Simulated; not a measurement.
# The potential across NO on blue phosphorene, hollow site

NO on blue phosphorene, hollow site between vacuum on both sides (PBE-D4, 6 × 6 k-points in the plane). The curve is the electrostatic potential energy of an electron, averaged over planes parallel to the surface; zero is the valence edge.

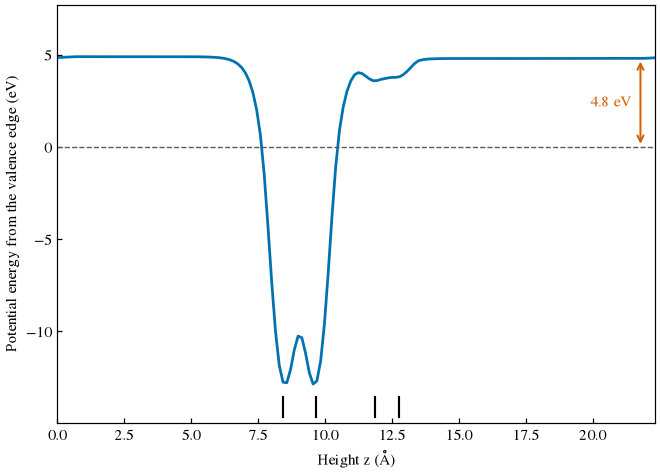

Away from the layers the potential is flat, and its height above the valence edge is the ionisation energy: 4.8 eV on the upper face and 4.9 eV on the lower one. The ticks at the foot mark the four atomic layers, 4.3 Å from the first to the last. Near the atoms the curve depends on how their cores are smoothed; only its flat parts count here. PBE puts the valence edge too high as a rule, so measured ionisation energies tend to be larger.

Unless a measurement is named, the values are calculated.

Cost of the run (SCF and DOS, PBE-D4, spin-polarised, P18NO, 20 atoms, k-mesh 6×6×1, cutoff 420 eV): 4.4 min of wall time on 4 threads of Arm Neoverse V1, shared host.
